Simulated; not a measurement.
# AgHPt (built on the sites of a database entry of LiHPd): following an unstable mode, part 2 of 2

Which phase does AgHPt (built on the sites of a database entry of LiHPd) fall into along its unstable mode, and how much energy does it gain?

DFT r2SCAN, scalar-relativistic, plane waves, PAW.

So far. Step 4 (The mode frozen in, largest atomic shift 0.22 Å): The run ends at a pressure of 1.41 GPa, with forces up to 0.10 eV/Å. Step 5 (Energy along the mode, all amplitudes (two of the runs …): The lowest of the steps tried is at 0.22 Å, 2.17 meV/atom below the parent; the bottom of the well need not coincide with a step.

The structure was built from a prototype and need not be the compound's stable phase.

### 6. Relaxing from the distorted cell

Starting from the lowest point found, all atoms and the cell are let go, so that strain and other modes of the same symmetry can join in.

Contents of input.yaml:

```yaml
crystal:
  lattice:
    - [2.7912040581, 0.0, 0.0]
    - [0.0, 2.7912040581, 0.0]
    - [0.0, 0.0, 4.5757372868]
  atoms:
    - { symbol: Ag, position: [0.4998585805, 0.5001414195, 0.5] }
    - { symbol: H, position: [0.5557334715, 0.4442665285, 0.0] }
    - { symbol: Pt, position: [-0.0002097798, 0.0002097798, 0.0] }
kpoints:
  mp_grid: { grid: [16, 16, 12] }
hamiltonian:
  xc: r2scan
scf:
  occupations: { method: methfessel_paxton, width: 0.2 }
output:
  forces: true
  stress: true
  eigenvalues: true
relax:
  adjacent_minimum: "off"
  f_tol: 0.002
  max_steps: 120
  cell: { stress_tol: 0.03 }
```

Command:

```bash
dft run input.yaml --threads 8 --pin off --max-ram 14336MiB --backend cpu --events-out ev --progress --plain --runs-dir out
```

Numbers of over 12 decimals in the logs are rounded to 6 here.

The log of the run:

```text
[...]
Crystal: 3 atoms, lattice volume = 35.649 Å³
Basis set: ecut = 500 eV, 873 PW (Γ), exchange–correlation on 96×96×144 points (64 copies of the dense FFT grid, shifted against one another)
Bands: 23, of which v1, the nominal top of the filled ones, is band 19 counted from 1 (18 counted from 0)
Symmetry: 4 space group operations
[...]
k-points: 511 of 3072 (time reversal used)
[...]
SCF iter   1: F=—  HF=-20156.653323 eV  |F-HF|=—  |Δ(HF+E_count)|=         —  Δρ=1.74e-2  dr2=1.23e-1  dr2_τ=1.90e-2  ethr=1.77e-3  ⟨swp⟩=4.7  Hψ=43033  notcnv=0
[...]
SCF iter   8: F=-20156.636437 eV  HF=-20156.636437 eV  |F-HF|=2.13e-8  |Δ(HF+E_count)|=   3.06e-7  S|Δr|=    0.00e0  Δρ=1.73e-5  dr2=8.57e-8  dr2_τ=4.71e-9  ethr=2.63e-10  ⟨swp⟩=3.4  Hψ=50225  notcnv=0
SCF 1 converged in 8 iterations: F = -20156.636437 eV  dr2 = 8.57e-8
[...]
relax step   1: F+E_penalty+E_count = -20156.63643723 eV  Δ(F+E_penalty+E_count) = +0.000e0 eV  max|allowed force component| = 7.264e-2 eV/Å  Δτ_max = 0.0000 Å  P = +1.411 GPa  Ω = 35.649 Å³  (8 SCF iters, dr2 threshold 1.00e-7 eV, accepted)
Crystal: 3 atoms, lattice volume = 36.184 Å³
Basis set: ecut = 500 eV, 905 PW (Γ), exchange–correlation on 96×96×144 points (64 copies of the dense FFT grid, shifted against one another)
[...]
iter 1 solved again at ethr=1.24e-5 eV; its pass at ethr=3.10e-3 eV (dr2=4.73e-3 eV) is discarded
[...]
SCF iter   6: F=-20156.642972 eV  HF=-20156.642972 eV  |F-HF|=4.40e-8  |Δ(HF+E_count)|=   8.24e-7  S|Δr|=    0.00e0  Δρ=2.15e-5  dr2=1.86e-7  dr2_τ=6.62e-9  ethr=7.89e-10  ⟨swp⟩=5.0  Hψ=47115  notcnv=0
SCF 2 converged in 6 iterations: F = -20156.642972 eV  dr2 = 1.86e-7
relax step   2: F+E_penalty+E_count = -20156.64297216 eV  Δ(F+E_penalty+E_count) = -6.535e-3 eV  max|allowed force component| = 3.179e-2 eV/Å  Δτ_max = 0.0351 Å  P = -1.475 GPa  Ω = 36.184 Å³  energy of the carried Pulay correction = -3.061e-4 eV  (6 SCF iters, dr2 threshold 3.00e-7 eV, accepted)
Crystal: 3 atoms, lattice volume = 35.866 Å³
Basis set: ecut = 500 eV, 897 PW (Γ), exchange–correlation on 96×96×144 points (64 copies of the dense FFT grid, shifted against one another)
[...]
SCF iter   6: F=-20156.648017 eV  HF=-20156.648017 eV  |F-HF|=1.38e-8  |Δ(HF+E_count)|=   2.80e-7  S|Δr|=    0.00e0  Δρ=1.16e-5  dr2=3.62e-8  dr2_τ=1.61e-9  ethr=7.89e-10  ⟨swp⟩=5.0  Hψ=46416  notcnv=0
SCF 3 converged in 6 iterations: F = -20156.648017 eV  dr2 = 3.62e-8
relax step   3: F+E_penalty+E_count = -20156.64801742 eV  Δ(F+E_penalty+E_count) = -5.045e-3 eV  max|allowed force component| = 5.869e-2 eV/Å  Δτ_max = 0.0236 Å  P = -0.434 GPa  Ω = 35.866 Å³  energy of the carried Pulay correction = -1.250e-4 eV  (6 SCF iters, dr2 threshold 3.00e-7 eV, accepted)
[... from here on, the SCF cycles and remarks between the steps are left out ...]
relax step   4: F+E_penalty+E_count = -20156.65561082 eV  Δ(F+E_penalty+E_count) = -7.593e-3 eV  max|allowed force component| = 7.652e-2 eV/Å  Δτ_max = 0.0383 Å  P = +0.561 GPa  Ω = 35.658 Å³  energy of the carried Pulay correction = -5.388e-6 eV  (6 SCF iters, dr2 threshold 3.00e-7 eV, accepted)
relax step   5: F+E_penalty+E_count = -20156.67221028 eV  Δ(F+E_penalty+E_count) = -1.660e-2 eV  max|allowed force component| = 3.230e-2 eV/Å  Δτ_max = 0.0529 Å  P = +0.002 GPa  Ω = 36.013 Å³  energy of the carried Pulay correction = -2.088e-4 eV  (7 SCF iters, dr2 threshold 3.00e-7 eV, accepted)
relax step   6: F+E_penalty+E_count = -20156.68806190 eV  Δ(F+E_penalty+E_count) = -1.585e-2 eV  max|allowed force component| = 8.789e-2 eV/Å  Δτ_max = 0.0845 Å  P = +1.100 GPa  Ω = 36.115 Å³  energy of the carried Pulay correction = -2.670e-4 eV  (7 SCF iters, dr2 threshold 3.00e-7 eV, accepted)
relax step   7: F+E_penalty+E_count = -20156.69612357 eV  Δ(F+E_penalty+E_count) = -8.062e-3 eV  max|allowed force component| = 4.596e-2 eV/Å  Δτ_max = 0.0617 Å  P = +0.452 GPa  Ω = 36.387 Å³  energy of the carried Pulay correction = -4.211e-4 eV  (7 SCF iters, dr2 threshold 3.00e-7 eV, accepted)
relax step   8: F+E_penalty+E_count = -20156.70151723 eV  Δ(F+E_penalty+E_count) = -5.394e-3 eV  max|allowed force component| = 1.094e-2 eV/Å  Δτ_max = 0.1391 Å  P = -0.020 GPa  Ω = 36.833 Å³  energy of the carried Pulay correction = -6.715e-4 eV  (9 SCF iters, dr2 threshold 3.00e-7 eV, accepted)
relax step   9: F+E_penalty+E_count = -20156.70262517 eV  Δ(F+E_penalty+E_count) = -1.108e-3 eV  max|allowed force component| = 1.007e-3 eV/Å  Δτ_max = 0.0342 Å  P = +0.389 GPa  Ω = 36.711 Å³  energy of the carried Pulay correction = -6.030e-4 eV  (9 SCF iters, dr2 threshold 3.00e-7 eV, accepted)
relax step  10: F+E_penalty+E_count = -20156.70279538 eV  Δ(F+E_penalty+E_count) = -1.702e-4 eV  max|allowed force component| = 7.628e-4 eV/Å  Δτ_max = 0.0035 Å  P = -0.440 GPa  Ω = 36.875 Å³  energy of the carried Pulay correction = -6.948e-4 eV  (5 SCF iters, dr2 threshold 3.00e-7 eV, accepted)
relax step  11: F+E_penalty+E_count = -20156.70303777 eV  Δ(F+E_penalty+E_count) = -2.424e-4 eV  max|allowed force component| = 5.739e-4 eV/Å  Δτ_max = 0.0012 Å  P = +0.027 GPa  Ω = 36.775 Å³  energy of the carried Pulay correction = -6.389e-4 eV  (4 SCF iters, dr2 threshold 3.00e-7 eV, accepted)
relax step  12: F+E_penalty+E_count = -20156.70303543 eV  Δ(F+E_penalty+E_count) = +2.347e-6 eV  max|allowed force component| = 1.571e-4 eV/Å  Δτ_max = 0.0005 Å  P = +0.002 GPa  Ω = 36.782 Å³  energy of the carried Pulay correction = -6.430e-4 eV  (4 SCF iters, dr2 threshold 3.76e-9 eV, accepted)
relax step  13: F+E_penalty+E_count = -20156.70713160 eV  Δ(F+E_penalty+E_count) = -4.096e-3 eV  max|allowed force component| = 6.759e-4 eV/Å  Δτ_max = 0.0000 Å  P = +0.054 GPa  Ω = 36.782 Å³  stress off target by 1.88e-1 GPa  SCF on the basis re-selected at this cell (its energy is not comparable with the rows above)  (8 SCF iters)
relax step  14: F+E_penalty+E_count = -20156.70720931 eV  Δ(F+E_penalty+E_count) = -7.771e-5 eV  max|allowed force component| = 2.763e-3 eV/Å  Δτ_max = 0.0054 Å  P = -0.019 GPa  Ω = 36.818 Å³  energy of the carried Pulay correction = -2.010e-5 eV  (8 SCF iters, dr2 threshold 8.80e-8 eV, accepted)
relax step  15: F+E_penalty+E_count = -20156.70721505 eV  Δ(F+E_penalty+E_count) = -5.735e-6 eV  max|allowed force component| = 1.358e-3 eV/Å  Δτ_max = 0.0013 Å  P = -0.003 GPa  Ω = 36.815 Å³  energy of the carried Pulay correction = -1.829e-5 eV  (5 SCF iters, dr2 threshold 5.30e-9 eV, accepted)
[...]
SCF iter   5: F=-20156.707236 eV  HF=-20156.707236 eV  |F-HF|=0.00e0  |Δ(HF+E_count)|=  9.09e-11  S|Δr|=    0.00e0  Δρ=1.08e-7  dr2=2.83e-12  dr2_τ=5.83e-13  ethr=1.00e-12  ⟨swp⟩=5.4  Hψ=49588  notcnv=0
SCF 16 converged in 5 iterations: F = -20156.707236 eV  dr2 = 2.83e-12
relax step  16: F+E_penalty+E_count = -20156.70723596 eV  Δ(F+E_penalty+E_count) = -2.091e-5 eV  max|allowed force component| = 1.366e-3 eV/Å  Δτ_max = 0.0000 Å  P = -0.003 GPa  Ω = 36.815 Å³  stress off target by 1.19e-2 GPa  SCF on the basis re-selected at this cell (its energy is not comparable with the rows above)  (5 SCF iters)
[...]
SCF converged after 5 iterations
[...]
Free energy (F): -20156.707236 eV
[...]
Internal energy: -20156.707126 eV  (E = F + TS)
E sigma→0 (E₀):  -20156.707208 eV
Entropy (-TS):   -0.000110 eV (-0.037 meV/atom)
Fermi energy:    17.533227 eV
Step filling:    the computed levels leave a gap of 0.0128 eV = 0.1 smearing widths at the electron count; against every level under it full and every level over it empty, smearing changes F+E_penalty+E_count by -0.010 meV and its σ→0 estimate by +0.017 meV
[...]
--- Forces (eV/Å), atoms counted from 1 ---
  atom   1  Ag    -0.00035293     0.00035293     0.00000000
  atom   2  H     -0.00101350     0.00101350     0.00000000
  atom   3  Pt     0.00136598    -0.00136598     0.00000000
  max |Σ_I F_I| component: 4.55e-7 eV/Å
--- Stress (GPa, compression-positive) ---
       -0.003850      -0.008043       0.000000
       -0.008043      -0.003850       0.000000
        0.000000       0.000000      -0.000440
  P = ⅓ Tr σ = -0.0027 GPa (-0.027 kbar)
--- Band table (eV; the first three rows and the last of 511) ---
  k-point 0: bands = [... 15 lower, 13.7839, 14.9253, 15.9616, 15.9861, 17.5712, 20.9421, 26.6608, 31.5015]
  k-point 1: bands = [... 15 lower, 13.7730, 14.9415, 15.9392, 15.9885, 17.1832, 21.3995, 26.7106, 31.5376]
  k-point 2: bands = [... 15 lower, 13.7442, 14.9866, 15.8742, 15.9928, 16.3844, 22.3887, 26.8752, 31.6546]
  k-point 510: bands = [... 15 lower, 14.6653, 15.6320, 17.0285, 17.7379, 20.3786, 21.8440, 24.0948, 25.8788]
--- Relaxed structure (14 steps of the walk, 14 accepted, 2 SCFs on fresh bases) ---
  F+E_penalty+E_count = -20156.70723596 eV   max|allowed force component| = 1.366e-3 eV/Å   (the final SCF, on the basis selected at the relaxed cell)
  cell:  # Å, volume = 36.8149 Å³
    - [2.860747, -0.443059, 0.0]
    - [-0.443059, 2.860747, 0.0]
    - [0.0, 0.0, 4.609025]
  atoms:
    - { symbol: Ag, position: [0.398730, 0.601270, 0.500000] }
    - { symbol: H, position: [0.640172, 0.359828, 0.0] }
    - { symbol: Pt, position: [0.016480, -0.016480, 0.0] }
```

It took 2.7 min on 8 threads of Arm Neoverse V2, shared host; peak memory 0.97 GiB.

Step by step:

```tsv
step	energy less that of the first step (eV)	largest force component (eV/Å)	pressure (GPa)	volume (Å³)
1	0.0000	0.0726	1.41	35.65
2	-0.0065	0.0318	-1.47	36.18
3	-0.0116	0.0587	-0.43	35.87
4	-0.0192	0.0765	0.56	35.66
5	-0.0358	0.0323	0.00	36.01
6	-0.0516	0.0879	1.10	36.12
7	-0.0597	0.0460	0.45	36.39
8	-0.0651	0.0109	-0.02	36.83
9	-0.0662	0.0010	0.39	36.71
10	-0.0664	0.0008	-0.44	36.88
11	-0.0666	0.0006	0.03	36.77
12	-0.0666	0.0002	0.00	36.78
13*	-0.0707	0.0007	0.05	36.78
14	-0.0708	0.0028	-0.02	36.82
15	-0.0708	0.0014	0.00	36.81
16*	-0.0708	0.0014	0.00	36.81
```

Relaxation steps marked * repeat the geometry before them on a plane-wave basis chosen anew for their cell, so energy and pressure can jump there.

Forces are held to the 4 operations that the run works with; a distortion that breaks them can't arise in this run.

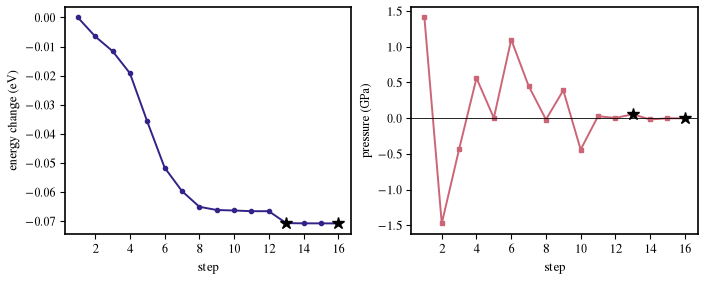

Energy and pressure along the relaxation. Stars mark steps on a basis chosen anew.

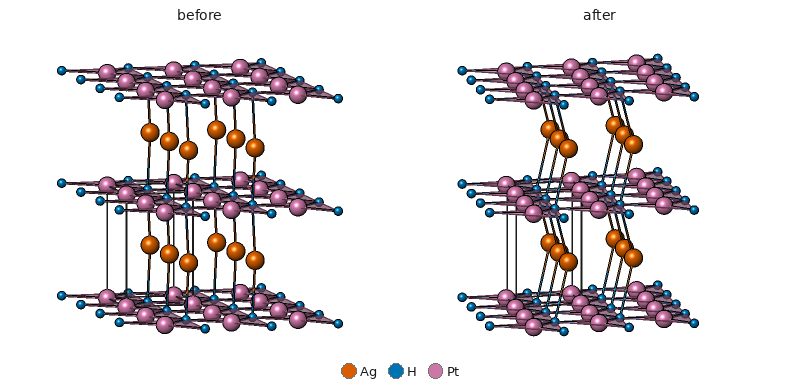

The structure before and after the relaxation, drawn at the same scale.

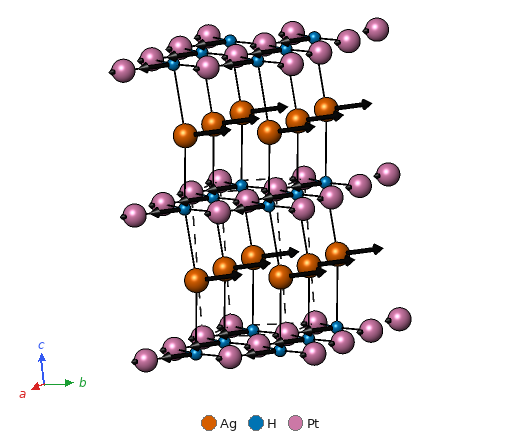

Displacements in the relaxation, exaggerated, measured against the changing cell; the longest in the cell stands for 0.47 Å. Bonds to atoms that aren't drawn are left out. 3×2×2 cells are drawn. Some periodic images of atoms are drawn too.

```tsv
cell as run	before	after	change
a (Å)	2.791	2.895	+3.7 %
b (Å)	2.791	2.895	+3.7 %
c (Å)	4.576	4.609	+0.7 %
γ (°)	90.00	107.61	+19.6 %
volume (Å³/atom)	11.88	12.27	+3.3 %
```

The atoms that moved most (Å, as changes of fractional coordinates times the final cell):

```tsv
atom	dx	dy	dz	length
Ag1	-0.334	0.334	0.000	0.473
H2	0.279	-0.279	0.000	0.395
Pt3	0.055	-0.055	0.000	0.078
```

Final coordinates:

```cif
data_structure
_symmetry_space_group_name_H-M 'P 1'
_symmetry_Int_Tables_number 1
_cell_length_a 2.8949
_cell_length_b 2.8949
_cell_length_c 4.6090
_cell_angle_alpha 90.000
_cell_angle_beta 90.000
_cell_angle_gamma 107.607
_cell_volume 36.81
loop_
_atom_site_label
_atom_site_type_symbol
_atom_site_fract_x
_atom_site_fract_y
_atom_site_fract_z
_atom_site_occupancy
Ag1 Ag 0.39873 0.60127 0.50000 1
H2 H 0.64017 0.35983 0.00000 1
Pt3 Pt 0.01648 0.98352 0.00000 1
```

Numbers from this step:

| Quantity | Value |
| --- | --- |
| pressure | -0.002714 GPa |
| volume per atom | 12.27 Å³ |

The distorted start has space group Amm2; the relaxation ends in Amm2.

### 7. The new phase in its own primitive cell

The relaxed structure is symmetrised, reduced to its primitive cell and relaxed tightly, as its phonons need.

input.yaml, the sections that differ from step 6:

```yaml
crystal:
  lattice:
    - [4.6090245131, 0.0, 0.0]
    - [0.0, 1.7095635845, 2.3361429424]
    - [0.0, -1.7095635845, 2.3361429424]
  atoms:
    - { symbol: Ag, position: [0.5, 0.398730285, 0.398730285] }
    - { symbol: H, position: [0.0, 0.6401722724, 0.6401722724] }
    - { symbol: Pt, position: [0.0, 0.0164797148, 0.0164797148] }
kpoints:
  mp_grid: { grid: [10, 16, 16] }
relax:
  adjacent_minimum: "off"
  f_tol: 0.001
  max_steps: 60
  cell: { stress_tol: 0.01 }
# hamiltonian, scf, output: as in step 6
```

The log of the run:

```text
[...]
Crystal: 3 atoms, lattice volume = 36.815 Å³
Basis set: ecut = 500 eV, 943 PW (Γ), exchange–correlation on 144×96×96 points (64 copies of the dense FFT grid, shifted against one another)
Bands: 23, of which v1, the nominal top of the filled ones, is band 19 counted from 1 (18 counted from 0)
Symmetry: 4 space group operations
[...]
--- Relaxed structure (5 steps of the walk, 5 accepted, 1 SCFs on fresh bases) ---
[...]
cell:  # Å, volume = 36.8245 Å³
    - [4.612720, 0.0, 0.0]
    - [0.0, 1.705672, 2.340205]
    - [0.0, -1.705672, 2.340205]
  atoms:
    - { symbol: Ag, position: [0.500000, 0.397675, 0.397675] }
    - { symbol: H, position: [0.0, 0.641000, 0.641000] }
    - { symbol: Pt, position: [0.0, 0.016707, 0.016707] }
[key lines of the parts left out:]
SCF converged after 5 iterations
Free energy (F): -20156.707302 eV
Fermi energy:    17.532581 eV
P = ⅓ Tr σ = 0.0053 GPa (0.053 kbar)
```

Elapsed: 51 s, on 8 threads; peak memory 0.91 GiB; 6.6 min of CPU time.

The steps of the relaxation:

```tsv
step	energy less that of the first step (eV)	largest force component (eV/Å)	pressure (GPa)	volume (Å³)
1	0.0000	0.0001	-0.02	36.81
2	0.0000	0.0017	-0.01	36.82
3	0.0000	0.0008	0.00	36.82
4	0.0000	0.0005	0.00	36.83
5	0.0000	0.0002	0.01	36.82
6*	0.0000	0.0002	0.01	36.82
```

Relaxation steps marked * repeat the geometry before them on a plane-wave basis chosen anew for their cell, so energy and pressure can jump there.

Forces are held to the 4 operations that the run works with; a distortion that breaks them can't arise in this run.

```tsv
conventional cell, symmetrised	before	after	change
a (Å)	4.609	4.613	+0.1 %
b (Å)	3.419	3.411	-0.2 %
c (Å)	4.672	4.680	+0.2 %
volume (Å³/atom)	12.27	12.27	+0.0 %
```

Final coordinates:

```
Ag H Pt
1.0
     4.61272    0.00000    0.00000
     0.00000    1.70567    2.34020
     0.00000   -1.70567    2.34020
Ag H Pt
1 1 1
Direct
  0.50000 0.39768 0.39768
  0.00000 0.64100 0.64100
  0.00000 0.01671 0.01671
```

This step gave:

```yaml
pressure: 0.005311 GPa
```

The largest force component left is 0.19 meV/Å and the pressure is 0.005 GPa, within the tolerances set. The cell now holds 12.27 Å³/atom.

### 8. Modes of the new phase, k-mesh 10×16×16

A relaxed structure may still be a saddle point, so its zone-centre modes are computed. No field response is asked, since the mesh shows no gap.

input.yaml, the sections that differ from step 7:

```yaml
crystal:
  lattice:
    - [4.6127195789, 0.0, 0.0]
    - [0.0, 1.7056719014, 2.3402047365]
    - [0.0, -1.7056719014, 2.3402047365]
  atoms:
    - { symbol: Ag, position: [0.5, 0.3976754581, 0.3976754581] }
    - { symbol: H, position: [0.0, 0.6410001072, 0.6410001072] }
    - { symbol: Pt, position: [0.0, 0.0167067068, 0.0167067068] }
output:
  eigenvalues: true
phonons:
  method: dfpt
# kpoints, hamiltonian, scf: as in step 7
# relax: removed
```

The log of the run:

```text
[...]
Crystal: 3 atoms, lattice volume = 36.824 Å³
Basis set: ecut = 500 eV, 943 PW (Γ), exchange–correlation on 180×120×120 points (125 copies of the dense FFT grid, shifted against one another)
Bands: 23, of which v1, the nominal top of the filled ones, is band 19 counted from 1 (18 counted from 0)
Symmetry: 4 space group operations
k-points: 1284 of 2560 (irreducible under 1 space group operation, time reversal used)
[...]
SCF iter   1: F=—  HF=-20156.719468 eV  |F-HF|=—  |Δ(HF+E_count)|=         —  Δρ=1.63e-2  dr2=1.03e-1  dr2_τ=1.92e-2  ethr=1.77e-3  ⟨swp⟩=4.6  Hψ=108178  notcnv=0
[...]
SCF iter  11: F=-20156.707302 eV  HF=-20156.707302 eV  |F-HF|=3.64e-12  |Δ(HF+E_count)|=  8.00e-11  S|Δr|=    0.00e0  Δρ=1.42e-7  dr2=7.22e-12  dr2_τ=4.09e-13  ethr=1.00e-12  ⟨swp⟩=6.1  Hψ=129984  notcnv=0
SCF 1 converged in 11 iterations: F = -20156.707302 eV  dr2 = 7.22e-12
[...]
SCF converged after 11 iterations
[...]
Free energy (F): -20156.707302 eV
[...]
Internal energy: -20156.706994 eV  (E = F + TS)
E sigma→0 (E₀):  -20156.707225 eV
Entropy (-TS):   -0.000309 eV (-0.103 meV/atom)
Fermi energy:    17.532581 eV
[...]
--- Band table (eV; the first three rows and the last of 1284) ---
  k-point 0: bands = [... 15 lower, 13.7648, 14.8948, 15.9480, 15.9800, 17.5574, 20.9244, 26.6630, 31.5554]
  k-point 1: bands = [... 15 lower, 13.7626, 14.8823, 15.6086, 15.9748, 18.0136, 20.9402, 26.6372, 30.8673]
  k-point 2: bands = [... 15 lower, 13.7667, 14.8711, 15.0236, 15.9850, 18.9233, 20.9770, 26.3208, 29.7744]
  k-point 1283: bands = [... 15 lower, 14.6563, 15.6296, 17.0102, 17.6901, 20.3302, 21.8193, 24.0718, 25.9277]
[...]
k mesh reduced under 1 symmetry operation, with k and −k counted as one. Each operation leaves every solved perturbation unchanged. A smaller set is not considered because the functional reads the kinetic-energy density
  ASR residual: 6.628e-5 → 0.000e0 eV/Å²; symmetrization residual: 3.652e-6 eV/Å²
  ASR residual per site (eV/Å²): 6.63e-5 9.16e-6 3.74e-5
  Γ frequencies (cm⁻¹): 0.00 0.00 0.00 55.15 73.66 96.21 301.28 951.72 1099.08
[...]
```

Elapsed: 11 min, on 8 threads; peak memory 3.6 GiB; 82 min of CPU time.

This step gave:

```
sum-rule residual before enforcement                    : 6.63e-5 eV/Å²
point group                                             : mm2
highest optical mode at the zone centre (no LO-TO term) : 1099 cm⁻¹
lowest optical zone-centre mode                         : 55.15 cm⁻¹
```

Patterns of degenerate modes are one choice out of their space. The modes at Γ (shares of kinetic energy by element, %):

```tsv
mode	frequency (cm⁻¹)	symmetry	Ag %	H %	Pt %
1	0.0	acoustic	35	0	64
2	0.0	acoustic	35	0	64
3	0.0	acoustic	35	0	64
4	55.1	A1	65	0	35
5	73.7	B2	65	0	35
6	96.2	B1	51	17	32
7	301.3	B1	13	83	4
8	951.7	B2	0	100	0
9	1099.1	A1	0	100	0
```

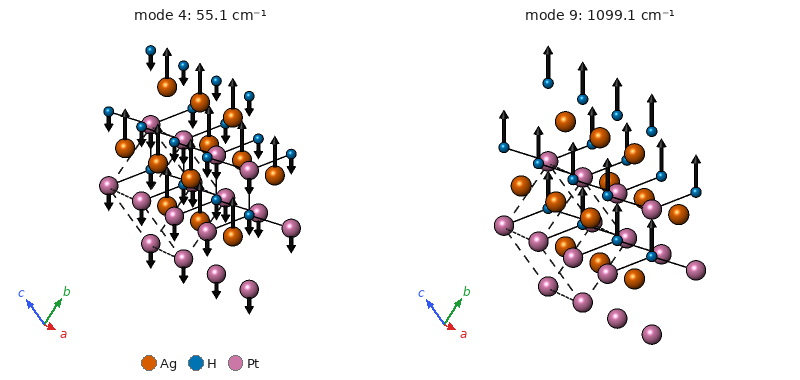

Displacement patterns of modes 4 and 9 at Γ; arrows are exaggerated. Bonds to atoms that aren't drawn are left out. 3×2×2 cells are drawn. Some periodic images of atoms are drawn too.

Before it was imposed, the acoustic sum rule was missed by 6.6e-5 eV/Å². Small misses are needed for a sound result but don't prove that mesh and cutoff are converged. The lowest optical mode is real, 55.1 cm⁻¹.

### 9. Outcome

- unstable mode of the parent: q = (0, 0, 0), 462i cm⁻¹
- depth at the lowest point sampled: 2.17 meV/atom
- largest atomic shift at that point: 0.22 Å
- space group reached (within 0.01 Å): Amm2
- energy gained over the parent (first relaxation, on the mesh of the frozen mode): 25.8 meV/atom
- volume per atom, phase reached: 12.3 Å³
- lowest optical zone-centre mode, phase reached: 55.1 cm⁻¹
- highest optical mode at the zone centre (no LO-TO term), phase reached: 1099 cm⁻¹

**Reading.** Along this mode the structure falls into Amm2, 25.8 meV/atom below the parent. At the parent's cell the well is 2.171 meV/atom deep on the steps tried, with its lowest point at a shift of 0.22 Å. Relaxing atoms and cell changes the gain by +23.64 meV/atom against the lowest step (energies at zero smearing). Most of the total comes from this relaxation. The new phase has no imaginary mode at the zone centre of its cell; other wavevectors were not checked. Of the 3 patterns followed to their end from this parent, this one reaches the lowest energy. Each path keeps the symmetry of its pattern, so a lower phase may lie along a pattern not tried. With no gap, or one that is small against the smearing, the frequencies hang on the k mesh and the smearing, most of all near Kohn anomalies. Spin-orbit coupling is left out, which can matter for the heavy elements here. The starting cell was built on a prototype and not taken from a measurement, so the phase need not exist.

[Logs are printed without paths, hosts, clocks, repeated set-up lines and the standing remarks that a program may print on its own settings, such as how far it seeks lower states.]

[Hosts, paths, dates, database ids (printed as entryN), source tags and the programs' standing remarks are cut or masked in the printed files.]
